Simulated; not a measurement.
# How the magnetic order of a free-standing Cr layer melts

A single flat layer of Cr atoms on a square lattice, 2.71 Å apart. Classical Heisenberg spins (768 of them), simulated by Monte Carlo with exchange couplings computed with PBE.

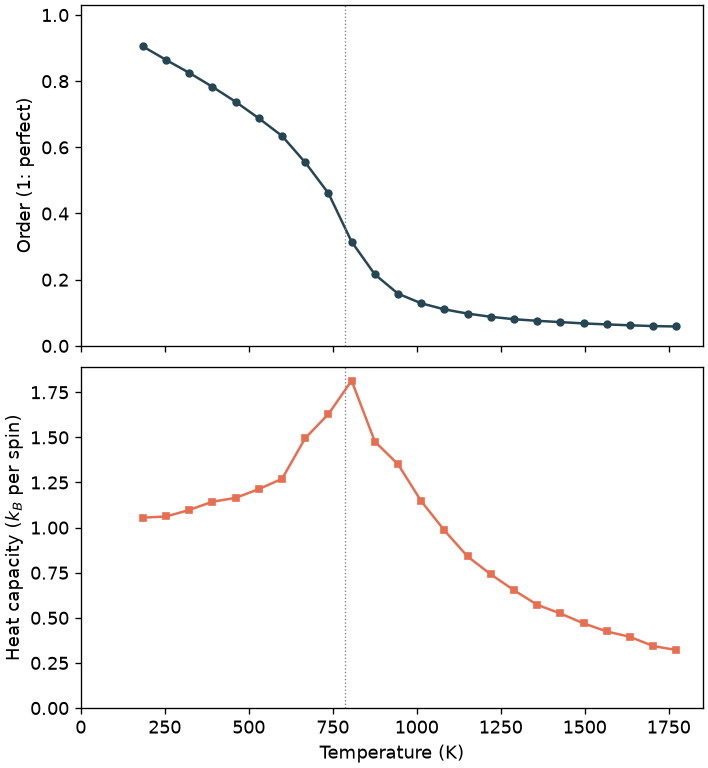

The heat capacity peaks near 786 K, where the antiferromagnetic order breaks down; the grid of temperatures makes this uncertain by some 69 K. Mean-field theory with the same couplings puts the transition at 1581 K, about 100 % higher, because it leaves out the fluctuations of neighbouring spins. Couplings and temperature belong to the order that was computed; the real material may order differently. Above the peak a little order remains because the simulated piece of crystal is finite, and the scatter of the points is statistical. Towards low temperature the heat capacity tends to one k_B per spin, not to zero: the spins are classical vectors. In a single layer without magnetic anisotropy thermal spin waves destroy long-range order at any temperature above zero, so this crossover belongs to the finite simulation cell.

This is a model lattice, made to study magnetism, not a known crystal.

Cost of the run (SCF, exchange couplings and bands, from a saved state, PBE, spin-polarised, Cr, 2 atoms, k-mesh 8×16×1, cutoff 420 eV): 3.1 min of wall time on 4 threads of Arm Neoverse V1, shared host. The earlier runs whose files it reads are not counted.
